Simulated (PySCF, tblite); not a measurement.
# CH5Ge2O2Se−: geometry, infrared bands and NMR shifts

What infrared bands and NMR shifts should CH5Ge2O2Se− (`[H][Ge@OH27]([H])([Se][GeH3])[C](=O)[O-]`) show?

Computed with tblite 0.8.0 and PySCF 2.14.0, with density-fitted response routines of our own, on a single molecule in the gas phase. Atoms count from 0, in the outputs and in this text.

### 1 The starting structure

11 atoms, charge -1, multiplicity 1; geometry from: force field or distance geometry start.

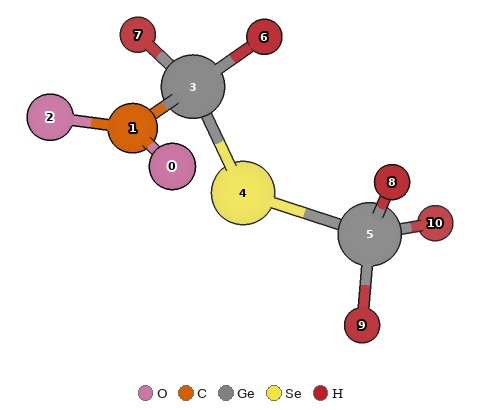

As it starts; oxygen pink, carbon orange, germanium grey, selenium yellow, hydrogen red, atoms numbered.

### 2 Relaxing the molecule with GFN2-xTB

The job: settings as JSON, then the geometry in Å.

```
{"job": {"kind": "relax", "xc": "GFN2-xTB", "basis": "xTB"}, "charge": -1, "multiplicity": 1}
O     -1.519300    -2.009100    -0.085400
C     -2.137200    -0.940900    -0.373400
O     -3.340400    -0.984700    -1.027700
Ge    -1.317400     0.708800     0.153600
Se     0.658900     1.117500    -1.068400
Ge     2.438800     0.070000     0.045300
H     -0.995900     0.583100     1.657200
H     -2.248300     1.907200    -0.145400
H      1.920100    -0.638500     1.331800
H      3.050800    -0.961500    -0.931900
H      3.495200     1.150900     0.418400
```

Command:

```
> OMP_NUM_THREADS=1 python probes_run.py task.json out
```

One launch serves the whole session: the jobs run in the order shown.

The program printed:

```text
step      E/eV     max force
  0    -547.33749    7.083
  1    -548.14324    1.900
  2    -548.26578    1.522
  3    -548.48207    1.233
  4    -548.53713    1.299
  5    -548.64042    1.669
  6    -548.81505    1.255
  7    -548.86621    0.737
  8    -548.94165    0.936
  9    -548.98127    0.766
 10    -549.01241    0.479
 11    -549.03303    0.435
 12    -549.05266    0.278
 13    -549.06658    0.293
 14    -549.07700    0.294
 15    -549.08863    0.279
 16    -549.09675    0.203
 17    -549.09916    0.107
 18    -549.10061    0.093
 19    -549.10272    0.119
 20    -549.10529    0.167
 21    -549.10808    0.164
 22    -549.11012    0.115
 23    -549.11123    0.084
 24    -549.11189    0.081
 25    -549.11262    0.101
 26    -549.11337    0.084
 27    -549.11413    0.104
 28    -549.11502    0.113
 29    -549.11635    0.129
 30    -549.11845    0.190
 31    -549.12123    0.189
 32    -549.12368    0.137
 33    -549.12537    0.114
 34    -549.12692    0.115
 35    -549.12835    0.150
 36    -549.12974    0.130
 37    -549.13121    0.103
 38    -549.13279    0.101
 39    -549.13456    0.156
 40    -549.13634    0.173
 41    -549.13751    0.112
 42    -549.13796    0.040
 43    -549.13815    0.036
 44    -549.13834    0.043
 45    -549.13864    0.065
 46    -549.13905    0.077
 47    -549.13949    0.058
 48    -549.13987    0.061
 49    -549.14025    0.056
 50    -549.14073    0.060
 51    -549.14133    0.074
 52    -549.14188    0.069
 53    -549.14235    0.067
 54    -549.14294    0.078
 55    -549.14393    0.110
 56    -549.14539    0.126
 57    -549.14684    0.122
 58    -549.14775    0.097
 59    -549.14828    0.071
 60    -549.14879    0.103
 61    -549.14976    0.145
 62    -549.15170    0.184
 63    -549.15461    0.172
 64    -549.15745    0.222
 65    -549.15985    0.272
 66    -549.16272    0.169
 67    -549.16478    0.179
 68    -549.16647    0.099
 69    -549.16813    0.120
 70    -549.16905    0.092
 71    -549.16905    0.148
 72    -549.17085    0.075
 73    -549.17200    0.067
 74    -549.17452    0.140
 75    -549.17684    0.086
 76    -549.18166    0.117
 77    -549.18494    0.157
 78    -549.18715    0.252
 79    -549.19103    0.136
 80    -549.19232    0.126
 81    -549.19370    0.102
 82    -549.19560    0.081
 83    -549.19643    0.091
 84    -549.19693    0.066
 85    -549.19727    0.081
 86    -549.19745    0.050
 87    -549.19760    0.034
 88    -549.19777    0.028
 89    -549.19789    0.026
 90    -549.19799    0.060
 91    -549.19809    0.046
 92    -549.19816    0.024
 93    -549.19821    0.014
 94    -549.19825    0.036
 95    -549.19830    0.045
 96    -549.19836    0.037
 97    -549.19841    0.016
 98    -549.19844    0.019
 99    -549.19847    0.018
100    -549.19852    0.026
101    -549.19860    0.027
102    -549.19871    0.029
103    -549.19882    0.031
104    -549.19890    0.030
105    -549.19896    0.028
106    -549.19902    0.019
107    -549.19909    0.022
108    -549.19916    0.031
109    -549.19927    0.051
110    -549.19949    0.068
111    -549.19990    0.081
112    -549.20054    0.073
113    -549.20122    0.082
114    -549.20169    0.160
115    -549.20274    0.148
116    -549.20295    0.067
117    -549.20394    0.054
118    -549.20464    0.117
119    -549.20558    0.072
120    -549.20841    0.096
121    -549.21031    0.100
122    -549.21094    0.172
123    -549.21168    0.104
124    -549.21293    0.069
125    -549.21312    0.035
126    -549.21323    0.020
127    -549.21333    0.025
128    -549.21340    0.025
129    -549.21345    0.035
130    -549.21349    0.019
131    -549.21351    0.014
132    -549.21354    0.023
133    -549.21361    0.045
134    -549.21372    0.054
135    -549.21387    0.054
136    -549.21402    0.028
137    -549.21416    0.019
138    -549.21427    0.022
139    -549.21440    0.049
140    -549.21459    0.039
141    -549.21488    0.073
142    -549.21532    0.112
143    -549.21167    0.456
144    -549.21594    0.062
145    -549.21638    0.067
146    -549.21657    0.329
147    -549.21798    0.036
148    -549.21910    0.064
149    -549.21710    0.367
150    -549.22032    0.048
151    -549.22102    0.048
152    -549.21932    0.300
153    -549.22226    0.052
154    -549.22284    0.049
155    -549.22257    0.280
156    -549.22395    0.041
157    -549.22430    0.054
158    -549.22451    0.103
159    -549.22497    0.042
160    -549.22508    0.088
161    -549.22525    0.025
162    -549.22536    0.027
163    -549.22548    0.055
164    -549.22570    0.085
165    -549.22608    0.152
166    -549.22668    0.217
167    -549.22763    0.247
168    -549.22920    0.205
169    -549.23018    0.101
170    -549.23080    0.068
171    -549.23111    0.082
172    -549.23168    0.143
173    -549.23194    0.037
174    -549.23217    0.054
175    -549.23250    0.124
176    -549.23292    0.139
177    -549.23343    0.362
178    -549.23501    0.249
179    -549.23813    0.133
180    -549.23297    0.650
181    -549.24074    0.180
182    -549.24160    0.074
183    -549.24352    0.124
184    -549.24436    0.090
185    -549.24470    0.025
186    -549.24497    0.076
187    -549.24515    0.053
188    -549.24523    0.053
189    -549.24532    0.018
190    -549.24543    0.021
191    -549.24554    0.033
192    -549.24563    0.028
193    -549.24574    0.036
194    -549.24593    0.048
195    -549.24632    0.058
196    -549.24709    0.073
197    -549.24838    0.125
198    -549.25018    0.165
199    -549.25274    0.162
200    -549.25550    0.278
201    -549.25345    0.499
202    -549.25892    0.238
203    -549.26004    0.171
204    -549.26135    0.167
205    -549.26230    0.206
206    -549.26266    0.056
207    -549.26312    0.103
208    -549.26352    0.113
209    -549.26384    0.086
210    -549.26421    0.075
211    -549.26437    0.063
212    -549.26449    0.062
213    -549.26459    0.028
214    -549.26474    0.023
215    -549.26483    0.035
216    -549.26500    0.052
217    -549.26515    0.064
218    -549.26530    0.034
219    -549.26538    0.067
220    -549.26548    0.028
221    -549.26554    0.027
222    -549.26566    0.024
223    -549.26577    0.030
224    -549.26596    0.050
225    -549.26621    0.071
226    -549.26654    0.092
227    -549.26690    0.077
228    -549.26700    0.189
229    -549.26653    0.259
230    -549.26739    0.060
231    -549.26752    0.044
232    -549.26741    0.258
233    -549.26791    0.021
234    -549.26806    0.021
235    -549.26835    0.143
236    -549.26864    0.049
237    -549.26876    0.039
238    -549.26893    0.041
239    -549.26902    0.061
240    -549.26915    0.097
241    -549.26927    0.077
242    -549.26939    0.055
243    -549.26956    0.040
244    -549.26974    0.035
245    -549.26994    0.038
246    -549.27010    0.023
247    -549.27021    0.029
248    -549.27029    0.042
249    -549.27035    0.051
250    -549.27041    0.034
251    -549.27045    0.025
252    -549.27047    0.011
253    -549.27048    0.010
254    -549.27051    0.013
255    -549.27054    0.016
256    -549.27056    0.009
```

Along the way: (not every step is listed)

| step | energy from step 0 (eV) | largest force (eV/Å) |
| --- | --- | --- |
| 0 | 0.0000 | 7.0830 |
| 1 | -0.8057 | 1.9005 |
| 2 | -0.9283 | 1.5217 |
| 3 | -1.1446 | 1.2333 |
| 4 | -1.1996 | 1.2988 |
| 5 | -1.3029 | 1.6687 |
| 6 | -1.4776 | 1.2554 |
| 7 | -1.5287 | 0.7368 |
| 8 | -1.6042 | 0.9361 |
| 32 | -1.7862 | 0.1375 |
| 56 | -1.8079 | 0.1259 |
| 80 | -1.8548 | 0.1262 |
| 104 | -1.8614 | 0.0300 |
| 128 | -1.8759 | 0.0245 |
| 152 | -1.8818 | 0.3002 |
| 176 | -1.8954 | 0.1395 |
| 200 | -1.9180 | 0.2778 |
| 224 | -1.9285 | 0.0505 |
| 248 | -1.9328 | 0.0419 |
| 251 | -1.9330 | 0.0247 |
| 252 | -1.9330 | 0.0112 |
| 253 | -1.9330 | 0.0104 |
| 254 | -1.9330 | 0.0130 |
| 255 | -1.9330 | 0.0161 |
| 256 | -1.9331 | 0.0094 |

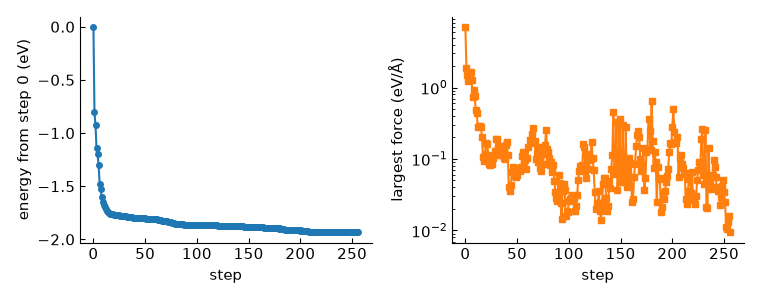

Energy and largest force along the relaxation.

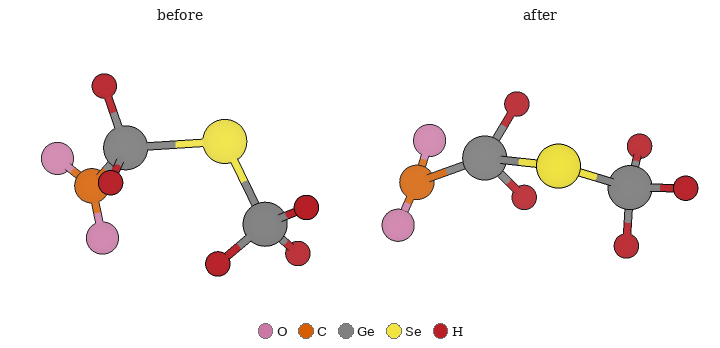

Before and after, at one scale.

Close pairs (by a distance rule), those that changed most:

| bond | before (Å) | after (Å) | change (Å) |
| --- | --- | --- | --- |
| C1–Ge3 | 1.916 | 2.638 | +0.722 |
| Ge3–Se4 | 2.359 | 2.602 | +0.243 |
| C1–O2 | 1.370 | 1.150 | -0.221 |
| O0–C1 | 1.267 | 1.151 | -0.116 |
| Ge3–H7 | 1.547 | 1.654 | +0.107 |
| Se4–Ge5 | 2.346 | 2.252 | -0.094 |
| Ge3–H6 | 1.543 | 1.616 | +0.073 |
| Ge5–H8 | 1.558 | 1.514 | -0.043 |

The final coordinates are the input of the step that follows.

### 3 Vibrational analysis with GFN2-xTB

The job: settings as JSON, then the geometry in Å.

```
{"job": {"kind": "ir", "xc": "GFN2-xTB", "basis": "xTB"}, "charge": -1, "multiplicity": 1}
O     -2.892507    -2.174228     0.790871
C     -2.938473    -1.400062    -0.059397
O     -3.156924    -0.768807    -0.995234
Ge    -1.140768     0.378436     0.693073
Se     1.024000     1.487151     1.618690
Ge     2.320080     0.639937    -0.016693
H     -1.084363     1.265813    -0.655965
H     -0.261788    -0.753392    -0.132512
H      2.550035    -0.854183     0.070992
H      1.865392     0.935863    -1.423807
H      3.720742     1.246142     0.084018
```

The program printed:

```text
mode    cm-1     km/mol
  1      21.2      4.65
  2      36.6      4.15
  3      43.3      1.20
  4      71.7      2.84
  5      96.2     27.60
  6     142.3      4.83
  7     161.8     10.32
  8     175.7     15.94
  9     177.2      2.67
 10     301.0     10.21
 11     471.2     77.34
 12     485.6     39.88
 13     489.8    622.38
 14     573.9     11.57
 15     586.7    152.09
 16     629.7    235.65
 17     760.0    889.05
 18     835.4    218.53
 19     844.7    180.68
 20     925.5    315.70
 21    1238.4   1430.35
 22    1352.3    372.94
 23    1425.5   1032.54
 24    1736.7    493.02
 25    1851.6    526.76
 26    1910.2    563.11
 27    2503.5    878.30
```

Which atoms move in the most intense modes:

| cm⁻¹ | km/mol | atoms |
| --- | --- | --- |
| 490 | 622.4 | C1 39 %, H8 14 %, H10 13 %, O2 13 % |
| 760 | 889.0 | H10 33 %, H9 32 %, H8 31 % |
| 1238 | 1430.3 | H7 89 % |
| 1426 | 1032.5 | H6 90 % |
| 1737 | 493.0 | H10 82 %, H8 11 % |
| 1852 | 526.8 | H8 72 %, H10 16 %, H9 11 % |
| 1910 | 563.1 | H9 81 %, H8 16 % |
| 2504 | 878.3 | C1 72 %, O2 14 %, O0 14 % |

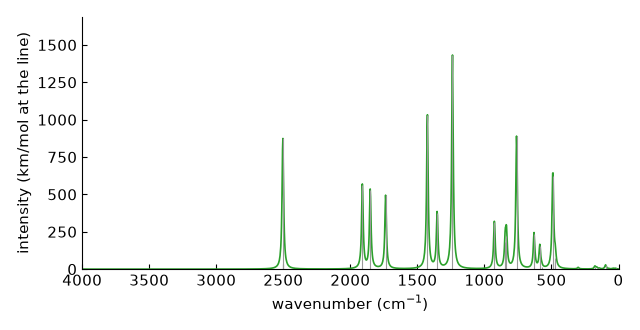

The infrared spectrum from these modes, unscaled. Lines are broadened to a width of 14 cm⁻¹ (Lorentzian).

The optimised geometry no longer has the bonds of the starting formula, so what follows describes that rearranged structure.

### 4 Nuclear shieldings: PBE0/pcSseg-1

Same as in step 3 but for these lines:

```diff
@@ -1,2 +1,2 @@
-{"job": {"kind": "ir", "xc": "GFN2-xTB", "basis": "xTB"}, "charge": -1, "multiplicity": 1}
+{"job": {"kind": "nmr", "xc": "PBE0", "basis": "pcSseg-1"}, "charge": -1, "multiplicity": 1}
 O     -2.892507    -2.174228     0.790871
```

Method: GIAO PBE0/pcSseg-1 NMR shielding, non-relativistic, gas phase.

The program printed:

```text
coarse grid: 50064 points
cycle   1  E = -6745.2942011139  dE = -1.718e+00  |g| = 1.536e+00  |ddm| = 3.489e+00
cycle   2  E = -6745.0669615184  dE =  2.272e-01  |g| = 1.779e+00  |ddm| = 1.545e+00
cycle   3  E = -6745.4802838605  dE = -4.133e-01  |g| = 3.562e-01  |ddm| = 1.079e+00
cycle   4  E = -6745.5008024445  dE = -2.052e-02  |g| = 9.198e-02  |ddm| = 2.233e-01
cycle   5  E = -6745.5016193906  dE = -8.169e-04  |g| = 2.967e-02  |ddm| = 6.199e-02
cycle   6  E = -6745.5017382813  dE = -1.189e-04  |g| = 1.271e-02  |ddm| = 2.165e-02
cycle   7  E = -6745.5017660865  dE = -2.781e-05  |g| = 2.063e-03  |ddm| = 7.853e-03
cycle   8  E = -6745.5017666637  dE = -5.772e-07  |g| = 5.422e-04  |ddm| = 1.936e-03
final grid: 99640 points
cycle   9  E = -6745.5017706185  dE =  1.818e-09  |g| = 7.650e-04  |ddm| = 2.220e-03
cycle  10  E = -6745.5017704513  dE =  1.672e-07  |g| = 1.189e-03  |ddm| = 2.409e-03
cycle  11  E = -6745.5017707488  dE = -2.976e-07  |g| = 1.718e-04  |ddm| = 1.365e-03
cycle  12  E = -6745.5017707542  dE = -5.321e-09  |g| = 3.310e-05  |ddm| = 1.162e-04
cycle  13  E = -6745.5017707544  dE = -1.965e-10  |g| = 6.066e-06  |ddm| = 2.709e-05
converged SCF energy = -6745.5017707544

GIAO shielding tensors (ppm)
atom      isotropic    diamagn.    paramagn.     s11        s22        s33       span
  0 O      163.184     400.894    -237.710     75.860     99.812    313.880    238.020
  1 C       54.613     257.032    -202.419    -59.344    -54.108    277.289    336.634
  2 O      177.649     400.238    -222.589     69.438    115.703    347.808    278.370
  3 Ge    1539.021    2760.330   -1221.310   1222.522   1535.045   1859.495    636.973
  4 Se    2566.033    3003.665    -437.631   2361.532   2639.493   2697.075    335.544
  5 Ge    1499.186    2755.185   -1255.999   1352.336   1409.828   1735.393    383.057
  6 H       26.841      32.043      -5.202     18.884     26.950     34.689     15.806
  7 H       26.912      33.964      -7.052     18.759     29.808     32.167     13.408
  8 H       27.305      29.929      -2.623     20.317     22.368     39.231     18.914
  9 H       27.295      29.904      -2.610     20.254     22.963     38.666     18.412
 10 H       26.866      29.036      -2.170     18.340     21.451     40.806     22.467
```

Run time: 72 s. Hardware: 1 thread of Arm Neoverse N1, shared host; peak memory 0.99 GiB.

The references, computed at this level on geometries of the same kind, shield at (ppm): 1H TMS 31.72, 13C TMS 186.9, 17O H2O 336.1, 77Se Me2Se 1758, 73Ge GeMe4 1331. Their shielding less the atom's gives the shift. The references are single molecules in the gas phase, so shifts against H2O, NH3, PH3, H3PO4 or CFCl3 are not on the usual liquid scales and can be off by tens of ppm. Each atom is listed at this fixed geometry, with no averaging over motion; a spectrum would average atoms that exchange fast.

| atoms | σ (ppm) | δ (ppm) |
| --- | --- | --- |
| C1 | 54.6 | 132.3 |
| H6 | 26.84 | 4.88 |
| H10 | 26.87 | 4.85 |
| H7 | 26.91 | 4.81 |
| H9 | 27.29 | 4.42 |
| H8 | 27.31 | 4.41 |
| O0 | 163.2 | 172.9 |
| O2 | 177.6 | 158.4 |
| Ge5 | 1499 | -168 |
| Ge3 | 1539 | -208 |
| Se4 | 2566 | -808 |

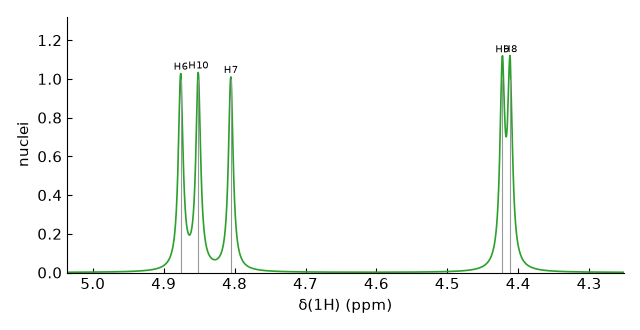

1H lines at the computed shifts, without couplings. Lines are broadened to a width of 0.01 ppm (Lorentzian).

Charges from the same density, by scheme (e):

| atoms | Mulliken | IAO | Hirshfeld | ESP fit |
| --- | --- | --- | --- | --- |
| O0 | -0.34 | -0.37 | -0.20 | -0.40 |
| C1 | 0.60 | 0.67 | 0.27 | 0.67 |
| O2 | -0.34 | -0.36 | -0.18 | -0.36 |
| Ge3 | -0.19 | -0.21 | -0.12 | -0.33 |
| Se4 | -0.62 | -0.43 | -0.31 | -0.32 |
| Ge5 | 0.28 | 0.36 | 0.17 | 0.01 |

Mulliken charges:

| atom | value (e) |
| --- | --- |
| O0 | -0.34 |
| C1 | 0.60 |
| O2 | -0.34 |
| Ge3 | -0.19 |
| Se4 | -0.62 |
| Ge5 | 0.28 |
| H6 | -0.09 |
| H7 | -0.10 |
| H8 | -0.06 |
| H9 | -0.05 |
| H10 | -0.10 |

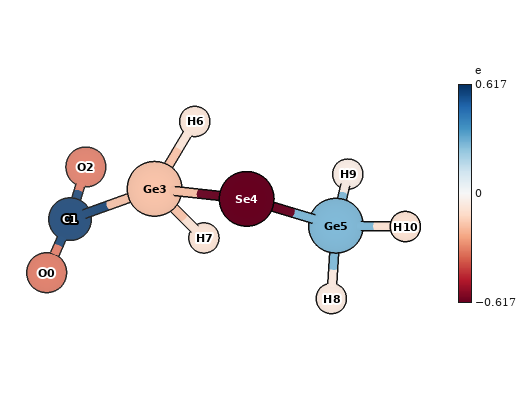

Mulliken charges, as colours on the atoms.

Mayer bond orders: O0–C1 2.03, C1–O2 2.00, C1–Ge3 0.13, Ge3–Se4 0.67, Se4–Ge5 1.11.

### 5 Summary of results

| quantity | value |
| --- | --- |
| strongest single infrared mode (GFN2-xTB) | 1238 cm⁻¹, 1430 km/mol |
| zero-point energy (GFN2-xTB) | 28.4 kcal/mol |
| 13C shifts against TMS (PBE0/pcSseg-1) | 132.3 ppm |
| 1H shifts against TMS (PBE0/pcSseg-1) | 4.88, 4.85, 4.81, 4.42, 4.41 ppm |
| 17O shifts against H2O (PBE0/pcSseg-1) | 172.9, 158.4 ppm |
| 73Ge shifts against GeMe4 (PBE0/pcSseg-1) | -168, -208 ppm |
| 77Se shifts against Me2Se (PBE0/pcSseg-1) | -808 ppm |

In words: Relaxing lowered the energy by 1.933 eV in 256 steps; the close pair that moved most is C1–Ge3, from 1.916 to 2.638 Å. All 27 modes are real, so the xTB geometry is a minimum. The strongest single mode, at 1238 cm⁻¹, moves mainly H7. GFN2-xTB is a fitted tight-binding method: band positions and strengths are rough. Its intensities can rank the bands wrongly. The structure rearranged or came apart on optimisation; the results belong to the end geometry, not to the formula as drawn. Shifts at one fixed geometry are not the observed spectrum, which averages over the motion. At PBE0/pcSseg-1: The largest span, 637 ppm, is at Ge3, where the paramagnetic term is -1221 ppm. Spin-orbit coupling is left out, which matters for shieldings and couplings at and beside the heavy atoms.
